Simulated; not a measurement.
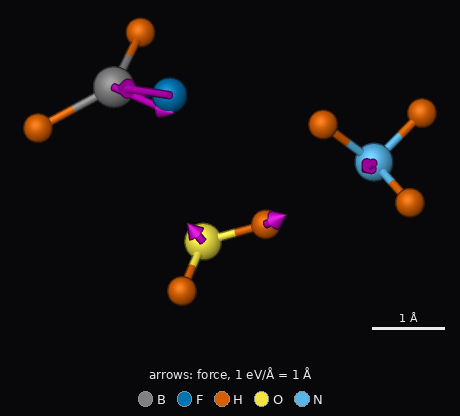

Starting geometry of BNH7OF with the computed forces as purple arrows. A ball-and-stick model, seen at a tilt.

The run was meant to prepare an end point of a later path (reaction) calculation, from a guessed geometry; whether the relaxed structure still is that end point isn't judged here.

Computed with an electronic-structure code, UKS B3LYP/def2-SVP.

Input
```yaml
crystal:
  periodic: [false, false, false]
  atoms:
    - { symbol: B, position_ang: [0.30484, -1.955733, -0.298829] }
    - { symbol: F, position_ang: [0.720764, -1.261045, 0.805465] }
    - { symbol: H, position_ang: [1.164629, -2.389589, -1.020505] }
    - { symbol: H, position_ang: [-0.870573, -2.189982, -0.388134] }
    - { symbol: H, position_ang: [-0.28187, 0.877517, -1.082935] }
    - { symbol: O, position_ang: [0.058688, 0.358877, -1.832376] }
    - { symbol: H, position_ang: [-0.114249, 0.634236, 1.489227] }
    - { symbol: "N", position_ang: [-0.515469, 1.501274, 1.12874] }
    - { symbol: H, position_ang: [0.994973, 0.598654, -1.854196] }
    - { symbol: H, position_ang: [0.0044, 2.268567, 1.55671] }
    - { symbol: H, position_ang: [-1.466134, 1.557325, 1.496734] }
magnetization:
  spin_polarized: true
basis:
  gaussian: { orbitals: def2-SVP }
hamiltonian:
  xc: b3lyp
relax:
  f_tol: 0.03
  max_steps: 50
```

Command:
```bash
dft run input.yaml --threads 2 --pin off --max-ram 3072MiB --backend cpu --events-out ev --progress --plain --runs-dir out
```

**What follows when this structure is relaxed?**

It isn't relaxed: the largest force vector, on B1, is 1.25 eV/Å. The final displacements have little in common with the starting forces (cosine between the two patterns 0.25). The largest move after the best rigid fit is that of O6, 0.70 Å. Largest moves by element: O 0.70 Å, H 0.63 Å, B 0.55 Å, N 0.26 Å, F 0.23 Å. Near-neighbour distances that change, for instance: B1–O6 2.787 → 1.627 Å, H5–O6 0.973 → 1.038 Å, B1–F2 1.369 → 1.412 Å, B1–H3 1.203 → 1.222 Å. New bonds form: B1–O6 (2.79 → 1.63 Å). Bond angles that change, for instance: H3–B1–H4 125.7° → 117.3°, H5–O6–H9 103.0° → 107.7°, F2–B1–H3 116.7° → 113.2°. The energy falls by 18.8 kcal/mol in 12 geometry steps. Largest force component: 0.98 eV/Å at the start, 0.024 eV/Å at the end. Cost: 40 s on 2 threads of Arm Neoverse V1 (shared host), peak memory 0.23 GiB.
